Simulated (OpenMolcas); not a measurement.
Excited-state calculation of C$_{4}$H$_{8}$Cl$_{2}$Ni (part 2 of 2)

Continued. System: C$_{4}$H$_{8}$Cl$_{2}$Ni (cis-NiCl2(C2H4)2), multiplicity 3. Method: CASPT2/ANO-RCC-VDZ, DKH2 (OpenMolcas 26.06). The run did not end well. The geometry comes from this level: GFN2-xTB.

Geometry of the input (Å):
```
Ni 0.5475  0.5493  -0.0365
Cl 1.4888  1.0606  -1.8166
Cl 1.1678  1.6070  1.6406
C  -1.8266  0.5394  0.0993
C  -1.4329  1.6910  -0.4761
H  -2.1700  -0.2968  -0.4976
H  -1.9878  0.4727  1.1690
H  -1.2742  2.5892  0.1133
H  -1.4478  1.8128  -1.5540
C  0.5428  -1.8268  -0.0133
C  1.7289  -1.3952  0.4554
H  -0.2491  -2.1302  0.6609
H  0.4047  -2.0593  -1.0630
H  2.5847  -1.2755  -0.2027
H  1.9233  -1.3383  1.5213
```

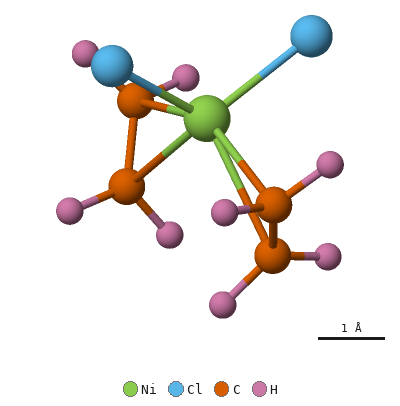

The structure (ball-and-stick view, seen at a tilt). Sticks mark near contacts.

Output, continued
```
      Cartesian coordinates in angstrom:
      -----------------------------------------------------
      No.  Label        X            Y            Z
      -----------------------------------------------------
       1   NI1        0.54754000   0.54931000  -0.03649000
       2   CL2        1.48882000   1.06057000  -1.81663000
       3   CL3        1.16783000   1.60700000   1.64061000
       4   C4        -1.82663000   0.53943000   0.09931000
       5   C5        -1.43293000   1.69104000  -0.47614000
       6   C10        0.54279000  -1.82678000  -0.01332000
       7   C11        1.72893000  -1.39520000   0.45537000
       8   H6        -2.17005000  -0.29678000  -0.49758000
       9   H7        -1.98777000   0.47274000   1.16901000
      10   H8        -1.27417000   2.58917000   0.11334000
      11   H9        -1.44783000   1.81277000  -1.55400000
      12   H12       -0.24912000  -2.13017000   0.66086000
      13   H13        0.40468000  -2.05930000  -1.06295000
      14   H14        2.58466000  -1.27555000  -0.20270000
      15   H15        1.92327000  -1.33827000   1.52129000
      -----------------------------------------------------
      Nuclear repulsion energy =  741.44538672

++    Wave function specifications:
      -----------------------------

      Number of closed shell electrons          86
      Number of electrons in active shells       8
      Max number of holes in RAS1 space          0
      Max nr of electrons in RAS3 space          0
      Number of inactive orbitals               43
      Number of active orbitals                  5
      Number of secondary orbitals              57
      Spin quantum number                      1.0
      State symmetry                             1
--

++    Orbital specifications:
      -----------------------

      Symmetry species                           1
                                                 a
      Frozen orbitals                            0
      Inactive orbitals                         43
      Active orbitals                            5
      RAS1 orbitals                              0
      RAS2 orbitals                              5
      RAS3 orbitals                              0
      Secondary orbitals                        57
      Deleted orbitals                           0
      Number of basis functions                105
--

++    CI expansion specifications:
      ----------------------------

      Number of CSFs                            10
      Number of determinants                    10
      Number of root(s) required                10
      Root chosen for geometry opt.             10
      CI roots used                              1     2     3     4     5     6     7     8     9    10
      weights                                0.100 0.100 0.100 0.100 0.100 0.100 0.100 0.100 0.100 0.100
      highest root included in the CI           10
      max. size of the explicit Hamiltonian     10
--

++    Optimization specifications:
      ----------------------------

      RASSCF algorithm: LK RI/DF
      Maximum number of macro iterations       200
      Maximum number of SX iterations          100
      Threshold for RASSCF energy            1.000E-08
      Threshold for max MO rotation          1.000E-01
      Threshold for max BLB element          1.000E-04
      Level shift parameter                  0.000E+00
      Make Quasi-Newton update
--

      The MO-coefficients are taken from the file:
      step2.RasOrb
      Title: RASSCF average (pseudo-natural) orbitals

      Total molecular charge    0.00

      ************************************************************************************************************************
      *                                            Wave function control section                                             *
      ************************************************************************************************************************

                                         RASSCF iterations: Energy and convergence statistics
                                         ----------------------------------------------------

          iter iter root      energy       change     param      element    value   shift minimum  type update hh:mm:ss
 Nr of preliminary CI iterations:   1
      Total energies have been shifted. Add                -2000.00 au
        1   1    4    0  -597.06128152    0.00E+00  -1.49E-05   38  49 1 -6.17E-06   0.00   0.00    SX    NO    0:00:00
 ###############################################################################
 ###    WARNING: Large orbital rotation.                                     ###
 ###############################################################################
      Molecular orbital  31 of symmetry 1 MO space 1  weight is    0.374183
 ###############################################################################
 ###    WARNING: Large orbital rotation.                                     ###
 ###############################################################################
      Molecular orbital  38 of symmetry 1 MO space 1  weight is    0.294358
 ###############################################################################
 ###    WARNING: Large orbital rotation.                                     ###
 ###############################################################################
      Molecular orbital  40 of symmetry 1 MO space 1  weight is    0.294766
 ###############################################################################
 ###    WARNING: Large orbital rotation.                                     ###
 ###############################################################################
      Molecular orbital  41 of symmetry 1 MO space 1  weight is    0.225545
 ###############################################################################
 ###    WARNING: Large orbital rotation.                                     ###
 ###############################################################################
      Molecular orbital  42 of symmetry 1 MO space 1  weight is    0.440137
 ###############################################################################
 ###    WARNING: Large orbital rotation.                                     ###
 ###############################################################################
      Molecular orbital  43 of symmetry 1 MO space 1  weight is    0.042063
 ###############################################################################
 ###    WARNING: Large orbital rotation.                                     ###
 ###############################################################################
      Molecular orbital  44 of symmetry 1 MO space 2  weight is    0.122559
 ###############################################################################
 ###    WARNING: Large orbital rotation.                                     ###
 ###############################################################################
      Molecular orbital  45 of symmetry 1 MO space 2  weight is    0.263695
 ###############################################################################
 ###    WARNING: Large orbital rotation.                                     ###
 ###############################################################################
      Molecular orbital  46 of symmetry 1 MO space 2  weight is    0.488293
 ###############################################################################
 ###    WARNING: Large orbital rotation.                                     ###
 ###############################################################################
      Molecular orbital  47 of symmetry 1 MO space 2  weight is    0.217537
 ###############################################################################
 ###    WARNING: Large orbital rotation.                                     ###
 ###############################################################################
      Molecular orbital 102 of symmetry 1 MO space 3  weight is    0.433477
        2   1   70    0  -597.06128152   -1.10E-10   1.29E+00*  40  44 1  2.82E-06   0.00   0.00    SX    NO    0:00:00
        3   1   20    0  -576.34754289    2.07E+01* -1.64E-01*  41 104 1  1.59E+00*  0.00   0.00    SX    NO    0:00:00

      ========================================================================================================================
 ###############################################################################
 ###    ERROR: Rasscf energy diverges.                                       ###
 ###############################################################################
      iteration                     3
      RASSCF energy             -2576.3475428872
      energy difference            20.7137386280
      ========================================================================================================================

      !!! The program was forced to stop !!!

      ========================================================================================================================

      ************************************************************************************************************************
                                                      Wave function printout:
                       occupation of active orbitals, and spin coupling of open shells (u,d: Spin up or down)
      ************************************************************************************************************************

      Note: transformation to natural orbitals
      has been made, which may change the order of the CSFs.

      printout of CI-coefficients larger than  0.05 for root  1
      energy=   -2584.927853
      conf/sym  11111     Coeff  Weight
             1  222uu   0.13345 0.01781
             2  22u2u  -0.12537 0.01572
             3  22uu2  -0.07970 0.00635
             5  2u2u2   0.26588 0.07069
             6  2uu22  -0.21364 0.04564
             7  u222u  -0.18234 0.03325
             8  u22u2   0.47241 0.22317
             9  u2u22  -0.54205 0.29382
            10  uu222   0.54018 0.29180

      printout of CI-coefficients larger than  0.05 for root  2
      energy=   -2584.865479
      conf/sym  11111     Coeff  Weight
             2  22u2u   0.10474 0.01097
             3  22uu2   0.28523 0.08136
             4  2u22u   0.09004 0.00811
             5  2u2u2   0.21512 0.04628
             7  u222u   0.06926 0.00480
             8  u22u2   0.19025 0.03619
             9  u2u22   0.71892 0.51685
            10  uu222   0.54246 0.29427

      printout of CI-coefficients larger than  0.05 for root  3
      energy=   -2584.746938
      conf/sym  11111     Coeff  Weight
             1  222uu   0.22560 0.05090
             2  22u2u  -0.11756 0.01382
             4  2u22u  -0.20864 0.04353
             7  u222u  -0.90867 0.82568
             8  u22u2  -0.17702 0.03134
             9  u2u22   0.18187 0.03308

      printout of CI-coefficients larger than  0.05 for root  4
      energy=   -2584.559642
      conf/sym  11111     Coeff  Weight
             1  222uu   0.11184 0.01251
             3  22uu2   0.25178 0.06340
             4  2u22u  -0.08578 0.00736
             6  2uu22   0.13977 0.01953
             7  u222u  -0.06928 0.00480
             8  u22u2   0.78543 0.61690
             9  u2u22   0.10022 0.01004
            10  uu222  -0.51311 0.26328

      printout of CI-coefficients larger than  0.05 for root  5
      energy=   -2584.055226
      conf/sym  11111     Coeff  Weight
             1  222uu   0.07063 0.00499
             2  22u2u   0.10477 0.01098
             3  22uu2  -0.49876 0.24876
             4  2u22u   0.12722 0.01618
             5  2u2u2  -0.07077 0.00501
             6  2uu22   0.81950 0.67158
             8  u22u2   0.11599 0.01345
            10  uu222   0.16474 0.02714

      printout of CI-coefficients larger than  0.05 for root  6
      energy=   -2583.925882
      conf/sym  11111     Coeff  Weight
             1  222uu   0.53891 0.29042
             2  22u2u  -0.17094 0.02922
             4  2u22u   0.79507 0.63214
             5  2u2u2   0.05546 0.00308
             6  2uu22  -0.08170 0.00667
             8  u22u2  -0.09130 0.00834
            10  uu222  -0.16595 0.02754

      printout of CI-coefficients larger than  0.05 for root  7
      energy=   -2583.908116
      conf/sym  11111     Coeff  Weight
             2  22u2u  -0.94252 0.88834
             3  22uu2  -0.10751 0.01156
             4  2u22u  -0.17749 0.03150
             6  2uu22   0.09079 0.00824
             7  u222u   0.18207 0.03315
             9  u2u22   0.15942 0.02542

      printout of CI-coefficients larger than  0.05 for root  8
      energy=   -2583.754058
      conf/sym  11111     Coeff  Weight
             1  222uu   0.09876 0.00975
             2  22u2u  -0.08631 0.00745
             3  22uu2   0.44859 0.20123
             5  2u2u2  -0.79906 0.63850
             6  2uu22   0.13972 0.01952
             9  u2u22  -0.17063 0.02912
            10  uu222   0.30336 0.09203

      printout of CI-coefficients larger than  0.05 for root  9
      energy=   -2583.674512
      conf/sym  11111     Coeff  Weight
             1  222uu   0.74145 0.54975
             2  22u2u   0.15215 0.02315
             3  22uu2  -0.25982 0.06751
             4  2u22u  -0.46693 0.21802
             5  2u2u2  -0.12151 0.01477
             6  2uu22  -0.17355 0.03012
             7  u222u   0.28680 0.08225
             9  u2u22   0.10808 0.01168
            10  uu222   0.05203 0.00271

      printout of CI-coefficients larger than  0.05 for root 10
      energy=   -2583.615615
      conf/sym  11111     Coeff  Weight
             1  222uu   0.25120 0.06310
             3  22uu2   0.56454 0.31870
             4  2u22u  -0.19881 0.03952
             5  2u2u2   0.46764 0.21869
             6  2uu22   0.44410 0.19723
             7  u222u   0.11681 0.01365
             8  u22u2  -0.26458 0.07000
             9  u2u22  -0.27934 0.07803

      Natural orbitals and occupation numbers for root  1
      sym 1:   1.000056   1.999944   1.000056   2.000000   1.999944

      Natural orbitals and occupation numbers for root  2
      sym 1:   1.000145   2.000000   1.000145   1.999855   1.999855

      Natural orbitals and occupation numbers for root  3
      sym 1:   1.000810   1.999190   1.999190   2.000000   1.000810

      Natural orbitals and occupation numbers for root  4
      sym 1:   1.000781   2.000000   1.999219   1.000781   1.999219

      Natural orbitals and occupation numbers for root  5
      sym 1:   1.999404   1.000596   1.000596   2.000000   1.999404

      Natural orbitals and occupation numbers for root  6
      sym 1:   2.000000   1.000619   1.999381   1.999381   1.000619

      Natural orbitals and occupation numbers for root  7
      sym 1:   2.000000   1.997527   1.002473   1.997527   1.002473

      Natural orbitals and occupation numbers for root  8
      sym 1:   2.000000   1.001704   1.998296   1.001704   1.998296

      Natural orbitals and occupation numbers for root  9
      sym 1:   1.999757   2.000000   1.999757   1.000243   1.000243

      Natural orbitals and occupation numbers for root 10
      sym 1:   2.000000   1.000144   1.999856   1.000144   1.999856

      ************************************************************************************************************************
      *                                                    Final results                                                     *
      ************************************************************************************************************************

      Average orbitals are written to the RASORB file
 ###############################################################################
 ###    Location: get_dArray                                                 ###
 ###    Data not defined: Last energies                                      ###
 ###############################################################################

--- Stop Module: rasscf /rc=-6 ---
           step12.rasscf.molden.7 step12.rasscf.molden.8 step12.rasscf.molden.9 step12.rasscf.molden.10 step12.RasOrb step12.rasscf.h5 xmldump
--- Module rasscf spent 3 seconds ---

.########################.
.# Non-zero return code #.
.########################.

    Timing: Wall=8.99 User=8.18 System=0.80
```

Run time: the OpenMolcas run behind this (15 atoms in its input) lasted 9.3 s of wall time on one thread of Arm Neoverse V1. Launch command: `pymolcas step12.input > step12.log`. The host was shared with other jobs.
